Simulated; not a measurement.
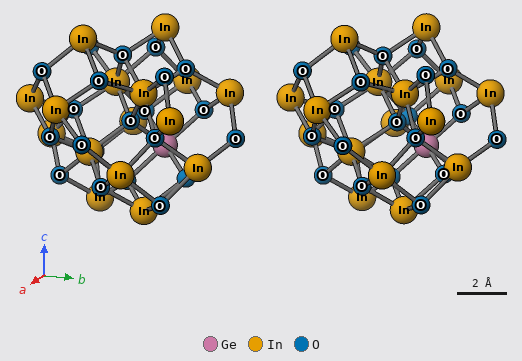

Two geometries of a defect cell of composition GeIn31O48, drawn at one scale. One is the start of a relaxation, the other its converged end. A ball-and-stick model of the atoms within 5.0 Å of the atom that moves most (axes of the cell of the calculation (origin shifted)), seen slightly off an axis.

All numbers below come from DFT, PBEsol, PAW, plane waves. (plane-wave cutoff 420 eV; k-point mesh 1 × 1 × 1; mesh shifted by (0.25, 0.25, 0.25); collinear spin; atoms relaxed in a fixed cell; force threshold 0.03 eV/Å; at most 80 steps)

Which one is relaxed?

Answer. The right one is the relaxed one. Over 5 geometry steps the energy falls by 1.820 eV per cell of the calculation. The largest force component goes from 1 to 0.011 eV/Å. The largest moves, 0.25 Å, are those of O atoms. Largest moves by element: O 0.25 Å, In 0.09 Å, Ge 0.04 Å. The cell doesn't change. Among the contacts that change: Ge–O 2.199 → 1.966 Å, Ge–O 2.173 → 1.966 Å, Ge–O 2.149 → 1.966 Å, In–O 2.162 → 2.282 Å. Among the angles between lasting bonds that change: Ge–O–In 123.3° → 133.3°, In–O–In 127.0° → 117.5°, O–In–O 79.6° → 70.5°. The program noted that the starting moments weren't kept. The run took 6.4 s on 1 × NVIDIA GB200 with 8 threads of Arm Neoverse-V2, peak memory 2 GiB.
